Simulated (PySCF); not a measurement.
# C₃H₁₀AlN: core binding energies at several levels of theory

How much do the core binding energies of C₃H₁₀AlN (`C=C[CH2][AlH2-][NH3+]`) depend on the level of theory, and what does each level cost?

Computed with PySCF 2.14.0, with density-fitted response routines of our own, on a single molecule in the gas phase. Atoms count from 0, in the outputs and in this text.

## (1) The starting structure

15 atoms, charge 0, multiplicity 1; geometry from: GFN2-xTB. The atoms were then displaced at random by about 0.01 Å, so the start is not that level's minimum.

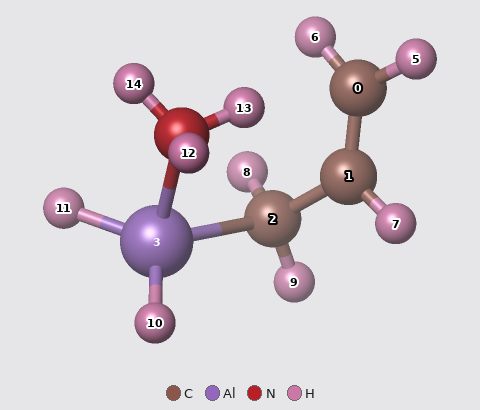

As it starts; carbon brown, aluminium purple, nitrogen red, hydrogen pink, atoms numbered; sticks join atoms by distance.

## (2) Relaxing the molecule at PBE0-D3(BJ)/def2-SVP

Job settings and geometry (Å):

```
{"job": {"xc": "PBE0", "basis": "def2-SVP", "d3": "d3bj", "grid": 1, "shake": 0.01, "kind": "geom"}, "charge": 0, "multiplicity": 1}
C     -1.644300     0.964300    -0.240270
C     -1.094280    -0.072490    -0.820120
C     -0.630140    -1.270590    -0.115710
Al     1.321560    -1.074070     0.628200
N      1.233540     0.961210     0.865870
H     -1.963770     1.863220    -0.812670
H     -1.918920     0.989320     0.803500
H     -0.866480    -0.023950    -1.886720
H     -1.242400    -1.450360     0.795300
H     -0.708750    -2.148300    -0.746970
H      2.499370    -1.222990    -0.317430
H      1.504600    -1.505170     2.123610
H      1.926230     1.480650     0.351960
H      0.299040     1.234780     0.494950
H      1.269370     1.257060     1.847620
```

Command:

```sh
$ OMP_NUM_THREADS=1 python probes_run.py task.json out
```

One launch serves the whole session: the jobs run in the order shown.

The program printed:

```text
step   0  E = -416.99123963  max force = 0.056106
step   1  E = -416.99818454  max force = 0.006654
step   2  E = -416.99881552  max force = 0.001629
step   3  E = -416.99879725  max force = 0.003924
step   4  E = -416.99895751  max force = 0.001125
step   5  E = -416.99900842  max force = 0.000609
step   6  E = -416.99909994  max force = 0.001179
step   7  E = -416.99920083  max force = 0.001793
step   8  E = -416.99933540  max force = 0.001941
step   9  E = -416.99942856  max force = 0.001022
step  10  E = -416.99951067  max force = 0.000727
step  11  E = -416.99955042  max force = 0.000691
step  12  E = -416.99958454  max force = 0.000546
step  13  E = -416.99961200  max force = 0.000477
step  14  E = -416.99962103  max force = 0.000381
optimisation converged
```

Wall time 84 s (1 thread of Arm Neoverse V1, shared host); peak memory 0.58 GiB.

Step by step:

| step | energy from step 0 (eV) | largest force component (eV/Å) |
| --- | --- | --- |
| 0 | 0.0000 | 2.8851 |
| 1 | -0.1890 | 0.3422 |
| 2 | -0.2062 | 0.0838 |
| 3 | -0.2057 | 0.2018 |
| 4 | -0.2100 | 0.0578 |
| 5 | -0.2114 | 0.0313 |
| 6 | -0.2139 | 0.0606 |
| 7 | -0.2166 | 0.0922 |
| 8 | -0.2203 | 0.0998 |
| 9 | -0.2228 | 0.0526 |
| 10 | -0.2251 | 0.0374 |
| 11 | -0.2261 | 0.0355 |
| 12 | -0.2271 | 0.0281 |
| 13 | -0.2278 | 0.0245 |
| 14 | -0.2281 | 0.0196 |

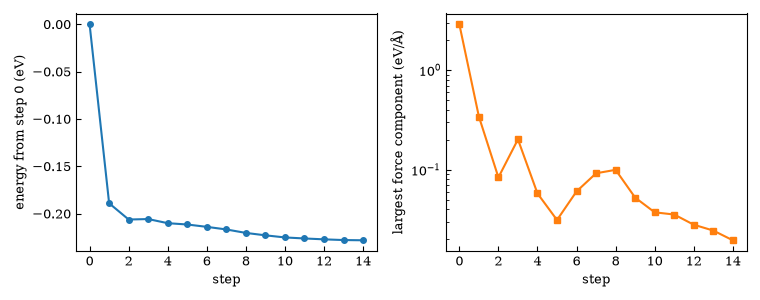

Energy and force, step by step.

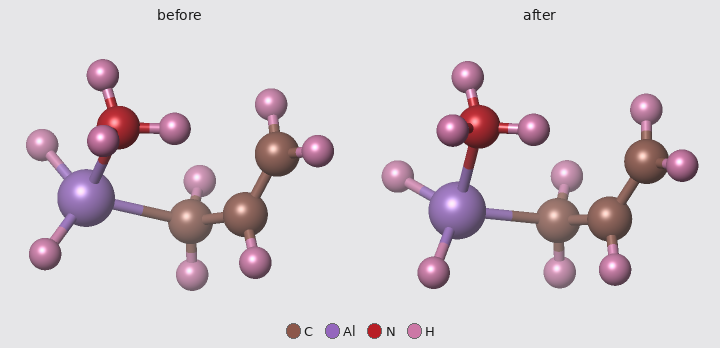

The geometry before (left) and after (right).

Close pairs (by a distance rule), those that changed most:

| bond | before (Å) | after (Å) | change (Å) |
| --- | --- | --- | --- |
| Al3–H10 | 1.518 | 1.606 | +0.088 |
| C2–Al3 | 2.098 | 2.024 | -0.074 |
| C0–C1 | 1.309 | 1.349 | +0.040 |
| Al3–H11 | 1.567 | 1.605 | +0.038 |
| C0–H5 | 1.113 | 1.093 | -0.020 |
| C2–H9 | 1.084 | 1.102 | +0.018 |
| C0–H6 | 1.080 | 1.097 | +0.017 |
| N4–H12 | 1.007 | 1.020 | +0.013 |

The end geometry stands in the next job.

| at the end point | value |
| --- | --- |
| point group (found at 0.08 Å tolerance) | C1 |
| rotational constants (GHz, main isotopes) | 5.167, 2.646, 1.949 |
| dipole moment (D) | 4.17 |

## (3) X-ray photoelectron lines: SCAN, X2C

Job settings and geometry (Å):

```
{"job": {"kind": "xps"}, "charge": 0, "multiplicity": 1}
C     -1.634503     1.089021    -0.357845
C     -1.068151    -0.051984    -0.801945
C     -0.695619    -1.231204    -0.005667
Al     1.265418    -1.083918     0.471259
N      1.239083     0.877798     1.063265
H     -1.828082     1.928440    -1.030355
H     -2.001341     1.181219     0.671786
H     -0.772115    -0.080421    -1.860575
H     -1.277487    -1.307237     0.928662
H     -0.822176    -2.166966    -0.574410
H      2.271057    -1.023813    -0.779073
H      1.724639    -1.846430     1.807089
H      2.067659     1.403600     0.785760
H      0.421534     1.292356     0.582348
H      1.113676     1.001699     2.068041
```

With the program's defaults for keys left out, this is: delta-SCF UKS SCAN, pcX-2 on the ionised atom, pcseg-1 elsewhere, spin-free X2C.

The program printed:

```text
ground state, core basis on atom 0 (C), 155 functions
  cycle   1  E = -417.77204040  |g| = 5.62e-01
  cycle   2  E = -417.71415889  |g| = 7.21e-01
  cycle   3  E = -417.85903067  |g| = 9.44e-02
  cycle   4  E = -417.86086914  |g| = 6.15e-02
  cycle   5  E = -417.86183015  |g| = 1.26e-02
  cycle   6  E = -417.86188048  |g| = 3.85e-03
  cycle   7  E = -417.86188524  |g| = 1.46e-03
  cycle   8  E = -417.86188744  |g| = 2.64e-04
  E(ground) = -417.90197350 Eh
hole in C 1s of atom 0
  cycle   1  E = -406.63458514  |g| = 1.51e+00
  cycle   2  E = -405.27574259  |g| = 2.01e+00
  cycle   3  E = -407.05907455  |g| = 4.96e-01
  cycle   4  E = -407.14483509  |g| = 3.72e-01
  cycle   5  E = -407.21905274  |g| = 8.63e-02
  cycle   6  E = -407.22227199  |g| = 2.93e-02
  cycle   7  E = -407.22270662  |g| = 1.17e-02
  cycle   8  E = -407.22278751  |g| = 2.97e-03
  cycle   9  E = -407.22279715  |g| = 1.16e-03
  cycle  10  E = -407.22279783  |g| = 4.27e-04
  E(ion) = -407.26218152 Eh   <S^2> = 0.7757   hole on atom = 1.000   binding energy = 289.523 eV
ground state, core basis on atom 1 (C), 155 functions
  cycle   1  E = -417.86200765  |g| = 6.19e-02
  cycle   2  E = -417.86126691  |g| = 5.90e-02
  cycle   3  E = -417.86179695  |g| = 3.92e-02
  cycle   4  E = -417.86221905  |g| = 6.21e-03
  cycle   5  E = -417.86223034  |g| = 4.68e-04
  E(ground) = -417.90206255 Eh
hole in C 1s of atom 1
  cycle   1  E = -406.60711539  |g| = 1.51e+00
  cycle   2  E = -404.44734224  |g| = 2.20e+00
  cycle   3  E = -406.91514429  |g| = 5.99e-01
  cycle   4  E = -407.01786227  |g| = 5.35e-01
  cycle   5  E = -407.15839891  |g| = 2.22e-01
  cycle   6  E = -407.18666009  |g| = 6.47e-02
  cycle   7  E = -407.18908987  |g| = 1.78e-02
  cycle   8  E = -407.18959324  |g| = 9.59e-03
  cycle   9  E = -407.18986721  |g| = 7.08e-03
  cycle  10  E = -407.19003092  |g| = 5.12e-03
  cycle  11  E = -407.19008473  |g| = 2.70e-03
  cycle  12  E = -407.19009992  |g| = 1.03e-03
  cycle  13  E = -407.19010244  |g| = 3.88e-04
  E(ion) = -407.22915899 Eh   <S^2> = 0.8679   hole on atom = 1.000   binding energy = 290.424 eV
ground state, core basis on atom 2 (C), 155 functions
  cycle   1  E = -417.86172880  |g| = 5.95e-02
  cycle   2  E = -417.86153210  |g| = 3.50e-02
  cycle   3  E = -417.86154600  |g| = 3.35e-02
  cycle   4  E = -417.86183536  |g| = 8.56e-03
  cycle   5  E = -417.86185480  |g| = 5.43e-04
  cycle   6  E = -417.86185612  |g| = 1.27e-04
  E(ground) = -417.90177979 Eh
hole in C 1s of atom 2
  cycle   1  E = -406.64970971  |g| = 1.51e+00
  cycle   2  E = -405.88065271  |g| = 1.86e+00
  cycle   3  E = -407.12489686  |g| = 4.52e-01
  cycle   4  E = -407.14481379  |g| = 3.80e-01
  cycle   5  E = -407.22804019  |g| = 5.91e-02
  cycle   6  E = -407.22941928  |g| = 1.94e-02
  cycle   7  E = -407.22962183  |g| = 6.28e-03
  cycle   8  E = -407.22964765  |g| = 1.77e-03
  cycle   9  E = -407.22964901  |g| = 9.51e-04
  cycle  10  E = -407.22965025  |g| = 4.92e-04
  E(ion) = -407.26855880 Eh   <S^2> = 0.7679   hole on atom = 1.000   binding energy = 289.345 eV
ground state, core basis on atom 3 (Al), 166 functions
  cycle   1  E = -417.93064900  |g| = 2.41e-01
  cycle   2  E = -417.93068771  |g| = 4.36e-02
  cycle   3  E = -417.93054344  |g| = 3.90e-02
  cycle   4  E = -417.93080857  |g| = 1.76e-02
  cycle   5  E = -417.93089692  |g| = 2.79e-03
  cycle   6  E = -417.93089898  |g| = 2.65e-04
  E(ground) = -417.93484098 Eh
hole in Al 1s of atom 3
  cycle   1  E = -359.38767193  |g| = 3.97e+00
  cycle   2  E = -359.62100405  |g| = 1.97e+00
  cycle   3  E = -360.12637826  |g| = 6.44e-01
  cycle   4  E = -360.31126159  |g| = 3.70e-01
  cycle   5  E = -360.38415859  |g| = 1.70e-01
  cycle   6  E = -360.39969400  |g| = 4.46e-02
  cycle   7  E = -360.40064814  |g| = 1.60e-02
  cycle   8  E = -360.40079836  |g| = 2.39e-03
  cycle   9  E = -360.40080178  |g| = 8.73e-04
  cycle  10  E = -360.40080246  |g| = 4.77e-04
  E(ion) = -360.40831532 Eh   <S^2> = 0.7522   hole on atom = 1.000   binding energy = 1565.376 eV
hole in Al 2p of atom 3
  cycle   1  E = -414.72623000  |g| = 1.07e+00
  cycle   2  E = -414.69815191  |g| = 9.09e-01
  cycle   3  E = -414.97204837  |g| = 2.51e-01
  cycle   4  E = -415.00208844  |g| = 1.35e-01
  cycle   5  E = -415.01015433  |g| = 6.54e-02
  cycle   6  E = -415.01244068  |g| = 1.80e-02
  cycle   7  E = -415.01262224  |g| = 4.50e-03
  cycle   8  E = -415.01263488  |g| = 1.01e-03
  cycle   9  E = -415.01263508  |g| = 5.50e-04
  cycle  10  E = -415.01263386  |g| = 2.79e-04
  E(ion) = -415.02387761 Eh   <S^2> = 0.7516   hole on atom = 1.003   binding energy = 79.211 eV
  2p3/2 = 78.880 eV   2p1/2 = 79.360 eV
ground state, core basis on atom 4 (N), 155 functions
  cycle   1  E = -417.87261923  |g| = 7.25e-02
  cycle   2  E = -417.87263037  |g| = 9.66e-03
  cycle   3  E = -417.87259559  |g| = 1.48e-02
  cycle   4  E = -417.87265268  |g| = 3.36e-03
  cycle   5  E = -417.87265686  |g| = 5.87e-04
  cycle   6  E = -417.87265491  |g| = 1.47e-04
  E(ground) = -417.91123787 Eh
hole in N 1s of atom 4
  cycle   1  E = -402.22385202  |g| = 1.85e+00
  cycle   2  E = -399.07096210  |g| = 2.81e+00
  cycle   3  E = -402.69150982  |g| = 5.86e-01
  cycle   4  E = -402.78241953  |g| = 4.52e-01
  cycle   5  E = -402.89750121  |g| = 1.51e-01
  cycle   6  E = -402.90868106  |g| = 5.97e-02
  cycle   7  E = -402.91051019  |g| = 1.38e-02
  cycle   8  E = -402.91062300  |g| = 5.98e-03
  cycle   9  E = -402.91064350  |g| = 2.54e-03
  cycle  10  E = -402.91064750  |g| = 7.12e-04
  cycle  11  E = -402.91064776  |g| = 2.13e-04
  E(ion) = -402.94876770 Eh   <S^2> = 0.7651   hole on atom = 1.000   binding energy = 407.150 eV
```

It took 47 s on 1 thread of Arm Neoverse V1, shared host; peak memory 0.73 GiB.

Binding energies by hole, beside the orbital energy of the ground state; the difference holds orbital relaxation and, for a density functional, its self-interaction error:

| hole | stands for | environment | ΔSCF (eV; 2p as the shell's mean) | −ε (eV) | ⟨S²⟩ |
| --- | --- | --- | --- | --- | --- |
| C1s on C0 | C0 | terminal =CH2 carbon | 289.52 | 273.2 | 0.776 |
| C1s on C1 | C1 | alkene CH | 290.42 (doubtful) | 273.9 | 0.868 |
| C1s on C2 | C2 | allylic sp3 CH2 bonded to Al | 289.34 | 272.7 | 0.768 |
| Al1s on Al3 | Al3 | aluminium bonded to C, N, 2 H | 1565.38 | 1517.0 | 0.752 |
| Al2p on Al3 | Al3 | aluminium bonded to C, N, 2 H | 79.04 | 69.5 | 0.752 |
| N1s on N4 | N4 | donor nitrogen of a Lewis adduct | 407.15 | 387.7 | 0.765 |

Doubtful: the ion did not converge, its hole moved, or its ⟨S²⟩ is well above 0.75.

With the spin-orbit splitting: Al3 2p3/2 78.88, 2p1/2 79.36 eV. The table gives each 2p level as the mean over the whole 2p shell (two parts 2p3/2, one part 2p1/2), which differs a little from the single hole in the log.

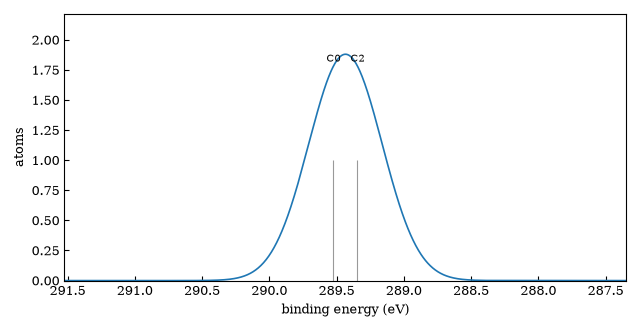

The C1s photoelectron lines, weighted by the number of atoms. Only 2 of the 3 C atoms are covered by sound results. Lines are broadened to a width of 0.60 eV (Gaussian).

## (4) X-ray photoelectron lines: B3LYP, X2C

Settings changed since step 3:

```diff
@@ -1,2 +1,2 @@
-{"job": {"kind": "xps"}, "charge": 0, "multiplicity": 1}
+{"job": {"kind": "xps", "xc": "B3LYP"}, "charge": 0, "multiplicity": 1}
 C     -1.634503     1.089021    -0.357845
```

Level: delta-SCF UKS B3LYP, pcX-2 on the ionised atom, pcseg-1 elsewhere, spin-free X2C.

The program printed:

```text
ground state, core basis on atom 0 (C), 155 functions
  cycle   1  E = -417.94129417  |g| = 4.77e-01
  cycle   2  E = -417.92273393  |g| = 5.55e-01
  cycle   3  E = -418.00465355  |g| = 5.55e-02
  cycle   4  E = -418.00537582  |g| = 3.12e-02
  cycle   5  E = -418.00559474  |g| = 9.44e-03
  cycle   6  E = -418.00562029  |g| = 1.31e-03
  cycle   7  E = -418.00562207  |g| = 4.52e-04
  E(ground) = -418.00555277 Eh
hole in C 1s of atom 0
  cycle   1  E = -406.77990541  |g| = 1.52e+00
  cycle   2  E = -405.96787698  |g| = 1.88e+00
  cycle   3  E = -407.27853952  |g| = 3.88e-01
  cycle   4  E = -407.31732619  |g| = 2.78e-01
  cycle   5  E = -407.35950485  |g| = 4.42e-02
  cycle   6  E = -407.36036205  |g| = 8.93e-03
  cycle   7  E = -407.36040168  |g| = 4.23e-03
  cycle   8  E = -407.36041418  |g| = 9.10e-04
  cycle   9  E = -407.36041551  |g| = 4.28e-04
  E(ion) = -407.36039896 Eh   <S^2> = 0.7642   hole on atom = 1.000   binding energy = 289.669 eV
ground state, core basis on atom 1 (C), 155 functions
  cycle   1  E = -418.00566017  |g| = 4.35e-02
  cycle   2  E = -418.00555463  |g| = 2.65e-02
  cycle   3  E = -418.00559607  |g| = 2.28e-02
  cycle   4  E = -418.00572757  |g| = 3.43e-03
  cycle   5  E = -418.00573014  |g| = 2.07e-04
  E(ground) = -418.00567429 Eh
hole in C 1s of atom 1
  cycle   1  E = -406.75553444  |g| = 1.52e+00
  cycle   2  E = -404.74644924  |g| = 2.16e+00
  cycle   3  E = -407.10316237  |g| = 5.50e-01
  cycle   4  E = -407.23766182  |g| = 4.13e-01
  cycle   5  E = -407.31375912  |g| = 1.53e-01
  cycle   6  E = -407.32568506  |g| = 4.73e-02
  cycle   7  E = -407.32688645  |g| = 7.89e-03
  cycle   8  E = -407.32696321  |g| = 3.20e-03
  cycle   9  E = -407.32700174  |g| = 2.24e-03
  cycle  10  E = -407.32703187  |g| = 1.66e-03
  cycle  11  E = -407.32704198  |g| = 5.69e-04
  cycle  12  E = -407.32704204  |g| = 1.47e-04
  E(ion) = -407.32699367 Eh   <S^2> = 0.7847   hole on atom = 1.000   binding energy = 290.582 eV
ground state, core basis on atom 2 (C), 155 functions
  cycle   1  E = -418.00507033  |g| = 4.19e-02
  cycle   2  E = -418.00505438  |g| = 1.53e-02
  cycle   3  E = -418.00505788  |g| = 1.44e-02
  cycle   4  E = -418.00510990  |g| = 1.50e-03
  cycle   5  E = -418.00510985  |g| = 3.20e-04
  E(ground) = -418.00493876 Eh
hole in C 1s of atom 2
  cycle   1  E = -406.79797204  |g| = 1.52e+00
  cycle   2  E = -406.19539051  |g| = 1.79e+00
  cycle   3  E = -407.31302260  |g| = 3.45e-01
  cycle   4  E = -407.33310025  |g| = 2.63e-01
  cycle   5  E = -407.36967684  |g| = 3.44e-02
  cycle   6  E = -407.37018227  |g| = 1.02e-02
  cycle   7  E = -407.37024035  |g| = 1.91e-03
  cycle   8  E = -407.37024323  |g| = 6.49e-04
  cycle   9  E = -407.37024400  |g| = 2.52e-04
  E(ion) = -407.36998825 Eh   <S^2> = 0.7596   hole on atom = 1.000   binding energy = 289.392 eV
ground state, core basis on atom 3 (Al), 166 functions
  cycle   1  E = -418.04762924  |g| = 1.37e-01
  cycle   2  E = -418.04771194  |g| = 3.11e-02
  cycle   3  E = -418.04774677  |g| = 1.82e-02
  cycle   4  E = -418.04778843  |g| = 6.24e-03
  cycle   5  E = -418.04779880  |g| = 9.35e-04
  cycle   6  E = -418.04779916  |g| = 1.47e-04
  E(ground) = -418.04781553 Eh
hole in Al 1s of atom 3
  cycle   1  E = -359.53368370  |g| = 4.02e+00
  cycle   2  E = -359.94562567  |g| = 1.88e+00
  cycle   3  E = -360.43895374  |g| = 4.65e-01
  cycle   4  E = -360.51990302  |g| = 2.63e-01
  cycle   5  E = -360.55665654  |g| = 8.73e-02
  cycle   6  E = -360.56058856  |g| = 1.90e-02
  cycle   7  E = -360.56076300  |g| = 6.64e-03
  cycle   8  E = -360.56078765  |g| = 9.09e-04
  cycle   9  E = -360.56078824  |g| = 3.86e-04
  E(ion) = -360.56082765 Eh   <S^2> = 0.7518   hole on atom = 1.000   binding energy = 1564.301 eV
hole in Al 2p of atom 3
  cycle   1  E = -414.85112393  |g| = 1.08e+00
  cycle   2  E = -414.90937212  |g| = 8.24e-01
  cycle   3  E = -415.12011202  |g| = 1.58e-01
  cycle   4  E = -415.13034569  |g| = 9.51e-02
  cycle   5  E = -415.13468680  |g| = 3.25e-02
  cycle   6  E = -415.13524838  |g| = 7.43e-03
  cycle   7  E = -415.13528010  |g| = 8.30e-04
  cycle   8  E = -415.13528039  |g| = 3.79e-04
  E(ion) = -415.13532458 Eh   <S^2> = 0.7515   hole on atom = 1.003   binding energy = 79.253 eV
  2p3/2 = 79.027 eV   2p1/2 = 79.459 eV
ground state, core basis on atom 4 (N), 155 functions
  cycle   1  E = -418.01477706  |g| = 5.51e-02
  cycle   2  E = -418.01472983  |g| = 2.74e-02
  cycle   3  E = -418.01479286  |g| = 2.20e-02
  cycle   4  E = -418.01489018  |g| = 2.26e-03
  cycle   5  E = -418.01489119  |g| = 7.53e-04
  cycle   6  E = -418.01489193  |g| = 9.03e-05
  E(ground) = -418.01511540 Eh
hole in N 1s of atom 4
  cycle   1  E = -402.37467671  |g| = 1.86e+00
  cycle   2  E = -401.19635036  |g| = 2.26e+00
  cycle   3  E = -402.93846964  |g| = 4.65e-01
  cycle   4  E = -403.00781411  |g| = 2.77e-01
  cycle   5  E = -403.05164672  |g| = 6.82e-02
  cycle   6  E = -403.05371520  |g| = 2.21e-02
  cycle   7  E = -403.05395214  |g| = 5.75e-03
  cycle   8  E = -403.05397130  |g| = 2.23e-03
  cycle   9  E = -403.05397439  |g| = 8.71e-04
  cycle  10  E = -403.05397478  |g| = 2.37e-04
  E(ion) = -403.05425964 Eh   <S^2> = 0.7591   hole on atom = 1.000   binding energy = 407.106 eV
```

Wall time 49 s (1 thread of Arm Neoverse V1, shared host); peak memory 0.7 GiB.

Binding energies by hole, beside the orbital energy of the ground state; the difference holds orbital relaxation and, for a density functional, its self-interaction error:

| hole | stands for | environment | ΔSCF (eV; 2p as the shell's mean) | −ε (eV) | ⟨S²⟩ |
| --- | --- | --- | --- | --- | --- |
| C1s on C0 | C0 | terminal =CH2 carbon | 289.67 | 276.6 | 0.764 |
| C1s on C1 | C1 | alkene CH | 290.58 | 277.2 | 0.785 |
| C1s on C2 | C2 | allylic sp3 CH2 bonded to Al | 289.39 | 276.1 | 0.760 |
| Al1s on Al3 | Al3 | aluminium bonded to C, N, 2 H | 1564.30 | 1526.1 | 0.752 |
| Al2p on Al3 | Al3 | aluminium bonded to C, N, 2 H | 79.17 | 71.7 | 0.751 |
| N1s on N4 | N4 | donor nitrogen of a Lewis adduct | 407.11 | 391.5 | 0.759 |

With the spin-orbit splitting: Al3 2p3/2 79.03, 2p1/2 79.46 eV. The table gives each 2p level as the mean over the whole 2p shell (two parts 2p3/2, one part 2p1/2), which differs a little from the single hole in the log.

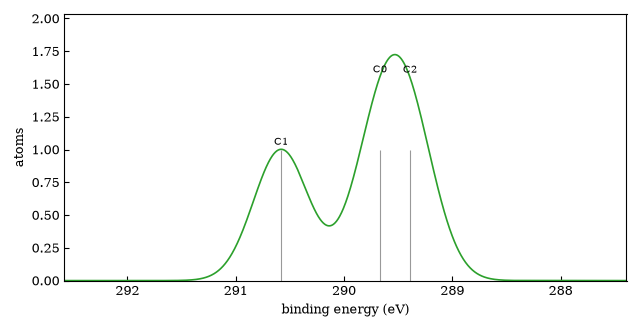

The C1s photoelectron lines, weighted by the number of atoms. Lines are broadened to a width of 0.60 eV (Gaussian).

(Part 1 of 4 ends here.)
